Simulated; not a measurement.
**C2H5OSi (charge +1): molecular dynamics**

The plan is to follow the molecule's vibrations and see whether its bonds hold. The start is relaxed first. Runs: 40 steps of 4 fs at constant energy, with velocities drawn for 100 K; 150 steps of 1 fs at constant energy, with velocities drawn for 1000 K. SMILES of the start: COC=[SiH+].

All numbers below are computed with an electronic-structure code (RKS PBE0-D4/def2-SVP).

### 1 Starting point

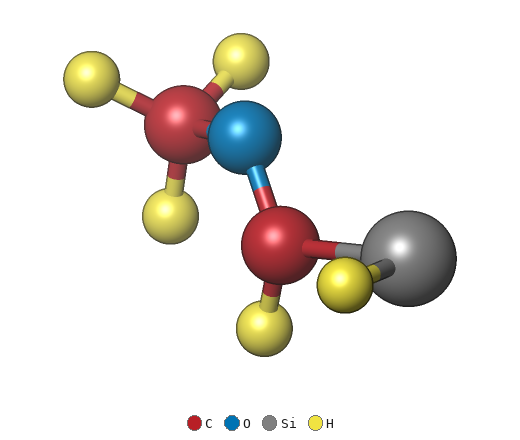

Start, viewed from a free direction; carbon red, oxygen blue, silicon grey, hydrogen yellow.

As a file:

```xyz
9

C    -0.5435    1.4095    0.1240
O     0.1189    0.2258    0.5357
C     0.2306   -0.7975   -0.2258
Si    1.5721   -2.0646    0.0262
H    -1.3499    1.6034    0.8346
H     0.1719    2.2327    0.1863
H    -0.9432    1.3260   -0.8882
H    -0.1888   -0.7083   -1.2387
H     0.9318   -3.2269    0.6459
```

### 2 Relaxing the start

File input.yaml:

```yaml
crystal:
  periodic: [false, false, false]
  atoms:
    - { symbol: C, position_ang: [-0.54347, 1.40947, 0.12399] }
    - { symbol: O, position_ang: [0.11894, 0.22579, 0.53573] }
    - { symbol: C, position_ang: [0.23057, -0.7975, -0.22584] }
    - { symbol: Si, position_ang: [1.5721, -2.06459, 0.02621] }
    - { symbol: H, position_ang: [-1.34988, 1.6034, 0.83463] }
    - { symbol: H, position_ang: [0.17187, 2.23265, 0.18631] }
    - { symbol: H, position_ang: [-0.94317, 1.32599, -0.88819] }
    - { symbol: H, position_ang: [-0.18876, -0.70834, -1.23869] }
    - { symbol: H, position_ang: [0.9318, -3.22687, 0.64585] }
total_charge: 1
basis:
  gaussian: { orbitals: def2-SVP }
hamiltonian:
  xc: pbe0
  dispersion: d4
relax:
  f_tol: 0.02
  max_steps: 40
scf:
  lower_state_search: "off"
```

On the command line:

```sh
$ dft run input.yaml --threads 1 --pin off --max-ram 2048MiB --backend cpu --events-out ev --progress --plain --runs-dir out
```

Output, cut to the lines that bear on the results:

```text
Warning: RAYON_NUM_THREADS=1 ignored (pool sized by the plan → 1); use --threads N
[...]
Functional definition: PBE0
[...]
921 factors; integrals over basis functions are off by at most 3.2e-4 eV
[...]
mean field -12055.73982316 eV, -443.0402668271 hartree, gradient 7.8e-6 eV, S^2 0.000000; 0 other end points of the search recorded, 0 dependent functions left out
[...]
reference -12055.73984859 eV, -443.0402677616 hartree; 19, 19 occupied and 66, 66 virtual orbitals, 921 factors
relax step   1: F+E_penalty+E_count = -12055.85162481 eV  Δ(F+E_penalty+E_count) = +0.000e0 eV  max|allowed force component| = 1.134e0 eV/Å  Δτ_max = 0.0000 Å  (16 SCF iters, accepted)
[...]
relax step   3: F+E_penalty+E_count = -12055.98826687 eV  Δ(F+E_penalty+E_count) = -4.275e-2 eV  max|allowed force component| = 6.617e-1 eV/Å  Δτ_max = 0.1943 Å  (21 SCF iters, accepted)
[...]
relax step   5: F+E_penalty+E_count = -12056.03344449 eV  Δ(F+E_penalty+E_count) = -1.097e-2 eV  max|allowed force component| = 1.906e-1 eV/Å  Δτ_max = 0.1997 Å  (19 SCF iters, accepted)
[...]
relax step   7: F+E_penalty+E_count = -12056.04481908 eV  Δ(F+E_penalty+E_count) = -1.490e-3 eV  max|allowed force component| = 6.180e-2 eV/Å  Δτ_max = 0.0147 Å  (16 SCF iters, accepted)
[...]
relax step   8: F+E_penalty+E_count = -12056.04501412 eV  Δ(F+E_penalty+E_count) = -1.950e-4 eV  max|allowed force component| = 2.742e-2 eV/Å  Δτ_max = 0.0076 Å  (15 SCF iters, accepted)
[...]
relax step   9: F+E_penalty+E_count = -12056.04505984 eV  Δ(F+E_penalty+E_count) = -4.572e-5 eV  max|allowed force component| = 1.138e-2 eV/Å  Δτ_max = 0.0069 Å  (14 SCF iters, accepted)
Total energy: -12056.04508495 eV, -443.0514849910 hartree
Atom 0 at    -0.570273     1.366725     0.142003 Å, force     0.005433    -0.008332    -0.002214 eV/Å
Atom 1 at     0.320223     0.264743     0.451460 Å, force    -0.011382     0.008648     0.009435 eV/Å
Atom 2 at     0.467870    -0.737843    -0.295018 Å, force     0.010759     0.004496    -0.008866 eV/Å
Atom 3 at     1.707302    -2.152475     0.072187 Å, force     0.004644    -0.002127    -0.003536 eV/Å
Atom 4 at    -1.299480     1.416249     0.960000 Å, force     0.000375    -0.000633    -0.000364 eV/Å
Atom 5 at     0.050138     2.271256     0.132742 Å, force    -0.001003     0.002651    -0.000733 eV/Å
Atom 6 at    -1.056016     1.191931    -0.828012 Å, force     0.000205     0.003481     0.000425 eV/Å
Atom 7 at    -0.101499    -0.734748    -1.252573 Å, force    -0.004326    -0.004110     0.002638 eV/Å
Atom 8 at     0.481736    -2.885837     0.617212 Å, force    -0.004704    -0.004075     0.003215 eV/Å
Dipole moment:    -0.235053     0.018025    -0.231129 e Å
Checks for a lower state left out: stability, starts, cluster_reference, orbital_swaps, neighbouring_geometries, increment
```

It took 15 s on 1 thread of Intel Xeon 6975P-C (Granite Rapids), shared host; peak memory 0.16 GiB.

Relaxation path:

```
step  energy from step 1 (eV)  largest force component (eV/Å)
   1                   0.0000                          1.1342
   2                  -0.0939                          0.7696
   3                  -0.1366                          0.6617
   4                  -0.1708                          0.3184
   5                  -0.1818                          0.1906
   6                  -0.1917                          0.1658
   7                  -0.1932                          0.0618
   8                  -0.1934                          0.0274
   9                  -0.1934                          0.0114
```

Step 1 is the start.

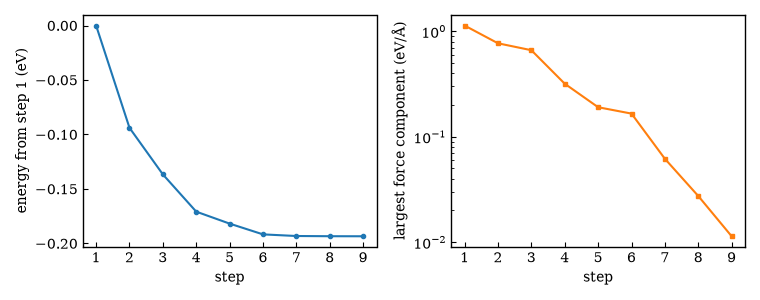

Energy and largest force along the relaxation.

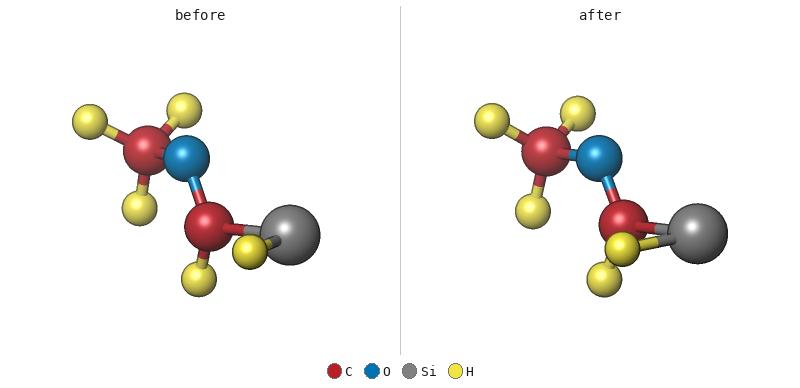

The structure before (left) and after (right), drawn at the same scale.

After: Bond lengths: C1–O2 1.450 Å, O2–C3 1.259 Å, C3–Si4 1.916 Å, C1–H5 1.097 Å, C1–H6 1.097 Å, C1–H7 1.099 Å, C3–H8 1.114 Å, Si4–H9 1.529 Å. Angles: C1–O2–C3 123.4°, O2–C1–H5 106.5°, O2–C1–H6 106.3°, O2–C1–H7 109.8°, H5–C1–H6 110.2°, H5–C1–H7 111.8°, H6–C1–H7 111.9°, O2–C3–Si4 123.4°, O2–C3–H8 116.6°, Si4–C3–H8 119.8°, C3–Si4–H9 84.5°.

### 3 Run 1

40 steps of 4 fs at constant energy, with velocities drawn for 100 K, from the relaxed start.

File input.yaml:

```yaml
crystal:
  periodic: [false, false, false]
  atoms:
    - { symbol: C, position_ang: [-0.570273, 1.366725, 0.142003] }
    - { symbol: O, position_ang: [0.320223, 0.264743, 0.45146] }
    - { symbol: C, position_ang: [0.46787, -0.737843, -0.295018] }
    - { symbol: Si, position_ang: [1.707302, -2.152475, 0.072187] }
    - { symbol: H, position_ang: [-1.29948, 1.416249, 0.96] }
    - { symbol: H, position_ang: [0.050138, 2.271256, 0.132742] }
    - { symbol: H, position_ang: [-1.056016, 1.191931, -0.828012] }
    - { symbol: H, position_ang: [-0.101499, -0.734748, -1.252573] }
    - { symbol: H, position_ang: [0.481736, -2.885837, 0.617212] }
total_charge: 1
basis:
  gaussian: { orbitals: def2-SVP }
hamiltonian:
  xc: pbe0
  dispersion: d4
md:
  timestep: 4.0
  n_steps: 40
  ensemble: nve
  temperature: 100.0
  initial_velocities: maxwell_boltzmann
  seed: 670154
scf:
  lower_state_search: "off"
```

On the command line:

```sh
$ dft run input.yaml --threads 1 --pin off --max-ram 2048MiB --backend cpu --events-out ev --progress --plain --runs-dir out
```

Output, cut to the lines that bear on the results:

```text
Warning: RAYON_NUM_THREADS=1 ignored (pool sized by the plan → 1); use --threads N
[...]
[... 1 set-up line as earlier in the session ...]
[...]
921 factors; integrals over basis functions are off by at most 3.1e-4 eV
[...]
mean field -12055.93357311 eV, -443.0473870065 hartree, gradient 3.3e-6 eV, S^2 0.000000; 0 other end points of the search recorded, 0 dependent functions left out
[...]
reference -12055.93359825 eV, -443.0473879303 hartree; 19, 19 occupied and 66, 66 virtual orbitals, 921 factors
md step     0: t =     0.00 fs  T =   100.0 K  F+E_penalty+E_count = -12056.04506452 eV  E_kin = 0.090482 eV  conserved = -12055.95458252 eV  (16 SCF iters)
[...]
md step    10: t =    40.00 fs  T = 10414.2 K  F+E_penalty+E_count = -12034.67013881 eV  E_kin = 9.422937 eV  conserved = -12025.24720194 eV  (41 SCF iters, 31 dispersion substeps)
[...]
Atom 0 at     5.164714    -2.669120     0.952721 Å, force    -0.903165     0.582107    -0.052407 eV/Å
Atom 1 at    -3.325203     2.211887     0.677177 Å, force     0.008402    -0.005749    -0.000235 eV/Å
Atom 2 at  -142.711362   843.586989  -333.508978 Å, force    -0.000001     0.000002     0.000000 eV/Å
Atom 3 at     1.929120    -1.144127     0.345541 Å, force    -0.522351     0.927096     1.023398 eV/Å
Atom 4 at    -5.800797     3.143781    11.289165 Å, force     0.000612    -0.000213    -0.001062 eV/Å
Atom 5 at     3.343137    -0.420550     1.514908 Å, force    -0.279463    -1.604697    -1.572847 eV/Å
Atom 6 at   -23.271283    -7.137601   -51.168741 Å, force    -0.000057    -0.000004    -0.000083 eV/Å
Atom 7 at  1712.013881 -10063.829934  3988.409860 Å, force    -0.000000     0.000000     0.000000 eV/Å
Atom 8 at     1.210825    -2.106797    -0.805745 Å, force     1.696022     0.101459     0.603237 eV/Å
Dipole moment:   187.162549 -1114.807662   436.794218 e Å
Checks for a lower state left out: stability, starts, cluster_reference, orbital_swaps, neighbouring_geometries, increment
```

It took 2 min on 1 thread of Intel Xeon 6975P-C (Granite Rapids), shared host; peak memory 0.19 GiB.

### 4 Frames and traces

The trajectory, every 3 steps (energies from step 0):

```
time (fs)      T (K)  potential energy change (meV/atom)  total energy change (meV/atom)
      0.0        100                                 0.0                            0.00
     12.0       3075                               311.1                          610.20
     24.0      10321                              1985.1                         3012.71
     36.0       9513                              2456.0                         3402.28
     48.0  150144896                             32692.6                     15127582.89
     60.0  599054775                              3128.6                     60229422.61
     72.0  599054659                              3145.3                     60229427.69
     84.0  599054538                              3087.1                     60229357.38
     96.0  599054615                              3119.5                     60229397.48
    108.0  599054526                              3319.1                     60229588.08
    120.0  599077179                              4023.0                     60232569.48
    132.0  599072062                              4443.0                     60232474.98
    144.0  599070424                              4596.8                     60232464.15
    156.0  599069623                              4681.2                     60232468.02
    160.0  599070551                              4600.0                     60232480.12
```

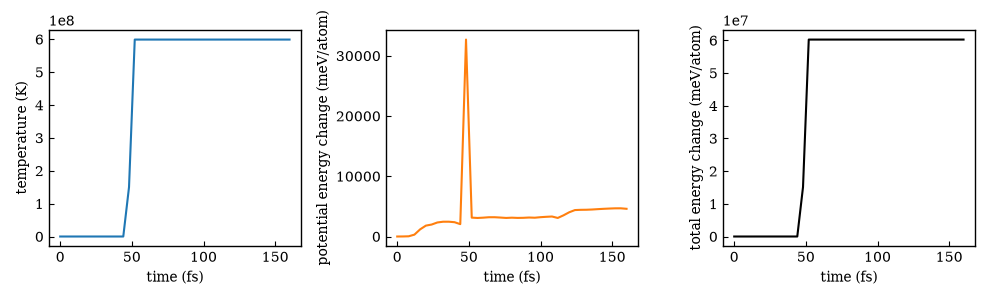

Traces against time; each panel has its own scale.

Bonds that form or break, judged by distance (formed within 1.15 times the sum of covalent radii and held on average over 12 fs, broken when stretched by half; pairs already stretched at the start don't count as bonds):

```
time (fs)    bond   event
     16.0   C1–H5  breaks
     16.0   C1–H7  breaks
     20.0   C1–H6  breaks
     28.0   C3–H8  breaks
     52.0   O2–C3  breaks
     52.0  C3–Si4  breaks
    124.0   C1–O2  breaks
```

Reading of run 1. The run blows up, reaching 599077179 K, so it describes no real motion.

### 5 Run 2

150 steps of 1 fs at constant energy, with velocities drawn for 1000 K, from the relaxed start. H is given a mass of 2.014 u.

input.yaml: that of step 3 with these lines changed.

```diff
@@ -19,8 +19,9 @@
 md:
-  timestep: 4.0
-  n_steps: 40
+  timestep: 1.0
+  n_steps: 150
   ensemble: nve
-  temperature: 100.0
+  temperature: 1000.0
   initial_velocities: maxwell_boltzmann
-  seed: 670154
+  seed: 97368
+  masses: [{ species: H, mass: 2.014 }]
 scf:
```

On the command line:

```sh
$ dft run input.yaml --threads 1 --pin off --max-ram 2048MiB --backend cpu --events-out ev --progress --plain --runs-dir out
```

Output, cut to the lines that bear on the results:

```text
Warning: RAYON_NUM_THREADS=1 ignored (pool sized by the plan → 1); use --threads N
[...]
[... 1 set-up line as earlier in the session ...]
[...]
921 factors; integrals over basis functions are off by at most 3.1e-4 eV
[...]
mean field -12055.93357311 eV, -443.0473870065 hartree, gradient 3.3e-6 eV, S^2 0.000000; 0 other end points of the search recorded, 0 dependent functions left out
[...]
reference -12055.93359825 eV, -443.0473879303 hartree; 19, 19 occupied and 66, 66 virtual orbitals, 921 factors
md step     0: t =     0.00 fs  T =  1000.0 K  F+E_penalty+E_count = -12056.04506452 eV  E_kin = 0.904820 eV  conserved = -12055.14024453 eV  (16 SCF iters)
[...]
md step    18: t =    18.00 fs  T =   655.2 K  F+E_penalty+E_count = -12055.72559571 eV  E_kin = 0.592839 eV  conserved = -12055.13275634 eV  (22 SCF iters, 3 dispersion substeps)
[...]
md step    36: t =    36.00 fs  T =   394.0 K  F+E_penalty+E_count = -12055.48768505 eV  E_kin = 0.356513 eV  conserved = -12055.13117239 eV  (21 SCF iters, 3 dispersion substeps)
[...]
md step    54: t =    54.00 fs  T =   382.3 K  F+E_penalty+E_count = -12055.47772823 eV  E_kin = 0.345910 eV  conserved = -12055.13181822 eV  (20 SCF iters, 3 dispersion substeps)
[...]
md step    72: t =    72.00 fs  T =   384.9 K  F+E_penalty+E_count = -12055.47905060 eV  E_kin = 0.348289 eV  conserved = -12055.13076123 eV  (21 SCF iters, 3 dispersion substeps)
md step    73: t =    73.00 fs  T =   461.6 K  F+E_penalty+E_count = -12055.54743395 eV  E_kin = 0.417666 eV  conserved = -12055.12976785 eV  (21 SCF iters, 3 dispersion substeps)
md step    74: t =    74.00 fs  T =   588.0 K  F+E_penalty+E_count = -12055.66371332 eV  E_kin = 0.532057 eV  conserved = -12055.13165615 eV  (20 SCF iters, 3 dispersion substeps)
```

(Part 1 of 2 ends here.)
